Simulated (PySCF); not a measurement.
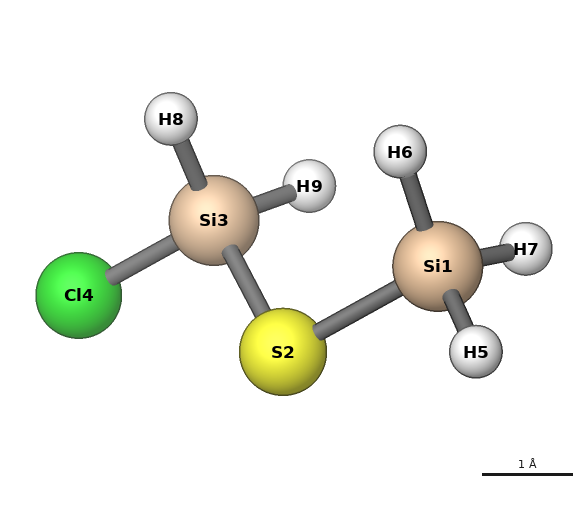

Atoms carry their numbers in the input. Geometry: an end point of a reaction path computed with GFN2-xTB.

Give these bond angles: S2–Si1–H5, S2–Si1–H6, S2–Si1–H7, Si1–S2–Si3, S2–Si3–Cl4, S2–Si3–H8, S2–Si3–H9, Cl4–Si3–H8, Cl4–Si3–H9.

```json
{"angle": "S2–Si1–H5", "degrees": "102.8"}
{"angle": "S2–Si1–H6", "degrees": "108.1"}
{"angle": "S2–Si1–H7", "degrees": "108.1"}
{"angle": "Si1–S2–Si3", "degrees": "103.8"}
{"angle": "S2–Si3–Cl4", "degrees": "107.7"}
{"angle": "S2–Si3–H8", "degrees": "108.2"}
{"angle": "S2–Si3–H9", "degrees": "108.6"}
{"angle": "Cl4–Si3–H8", "degrees": "110.1"}
{"angle": "Cl4–Si3–H9", "degrees": "110.4"}
```

Time and hardware: the PBE0/pcSseg-1 NMR shielding run behind this (9 atoms in its input) took 11 s of wall time on one thread of Arm Neoverse N1, with a peak memory of 0.63 GiB. The host was shared with other jobs, which can slow a run.
